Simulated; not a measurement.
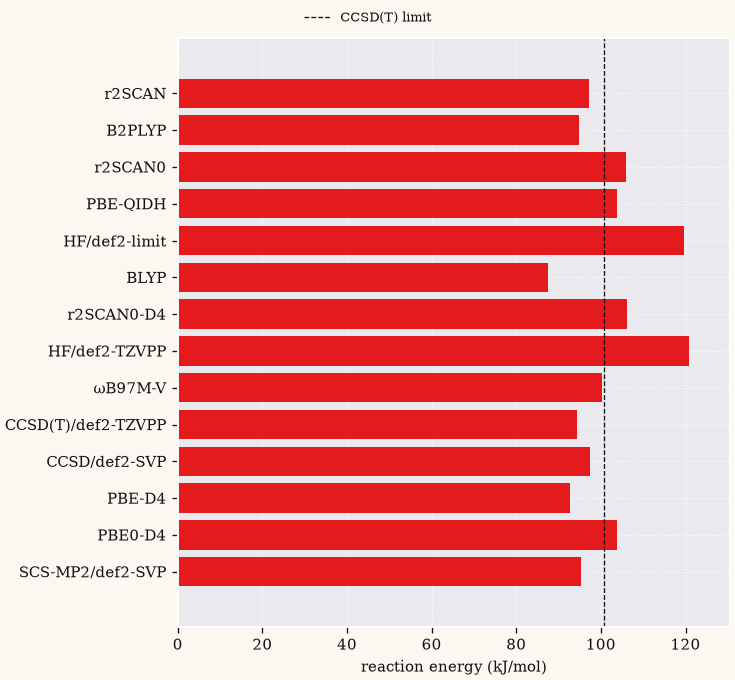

Electronic reaction energy of ZnSiH₃Cl ([SiH3][Zn][Cl]) + H₂O (O) → ZnSiH₄O ([OH][Zn][SiH3]) + HCl (Cl) (SMILES in brackets) at several levels (functionals in def2-TZVPP unless a basis is named), isolated molecules at PBE0-D4 triple-zeta geometries, minima by their frequencies, no zero-point or thermal terms. The line is frozen-core CCSD(T) at the basis limit (MP2 extrapolated from triple and quadruple zeta, plus CCSD(T) less MP2 in a smaller set). Choice of cores on heavy atoms: Zn/Cu 3s3p. B2PLYP and PBE-QIDH hold a correlation term that converges slowly with the basis, so part of the distance to the limit is basis error. No dispersion term is added to r2SCAN, B2PLYP, r2SCAN0, PBE-QIDH and BLYP. The distance of CCSD(T)/def2-TZVPP, CCSD/def2-SVP and SCS-MP2/def2-SVP to the limit includes basis error. The limit lies 6.3 kJ/mol from CCSD(T)/def2-TZVPP, so the line itself is uncertain by a part of that.

Q: What do zero-point energy and temperature add?

A: Zero-point change −9.0 kJ/mol; at 298.15 K and 1 bar the CCSD(T) limit plus thermal terms gives an enthalpy of reaction of 92.4 and a free energy of 85.7 kJ/mol (harmonic PBE0-D4 modes, ideal gas).

Q: Which level comes closest to the line (CCSD(T) limit), and which misses most?

A: Closest ωB97M-V (100.3 kJ/mol), against 100.8 kJ/mol; farthest HF/def2-TZVPP (120.9 kJ/mol).

Known limits of this run: no scalar relativity up to krypton.
